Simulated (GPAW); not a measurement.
# Band structure of GaBi

A single layer of GaBi with a hexagonal cell, 0.8 Å from its lowest to its highest nuclei; a = 4.394 Å in the plane. These bands were taken from an LDA calculation by GPAW (a plane-wave cutoff of 450 eV). Dots are the computed points. Zero is the top of the valence band.

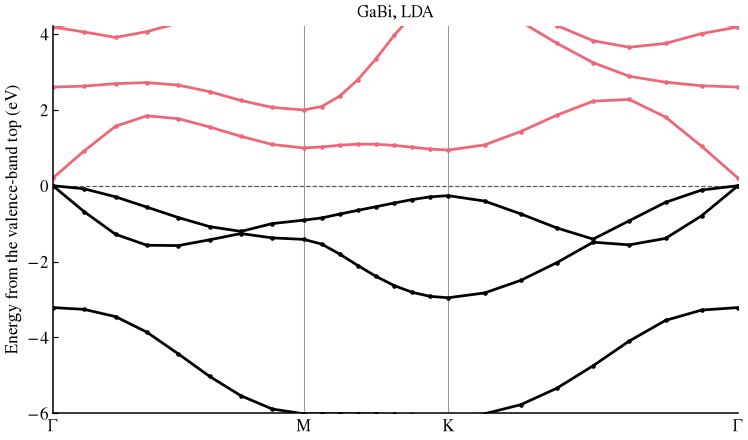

Both band edges lie at Γ on this path. The smallest gap on the path, 0.20 eV, is a vertical one to within 0.01 eV. The uppermost set of filled bands, two in number, spans 3.0 eV on these lines. Spin–orbit coupling is left out.

Measured cost of this study's runs, whether or not they are used above (GPAW, LDA, GaBi, 2 atoms, cutoff 450 eV), all on 4 MPI ranks of Arm Neoverse V1, shared host:

| run | k-mesh | wall time |
| --- | --- | --- |
| SCF | 9×9×1 | 6.9 s |
| bands | – | 9.2 s |

Each time is that of one step. Some steps read the files of earlier runs, which need not all be listed here.
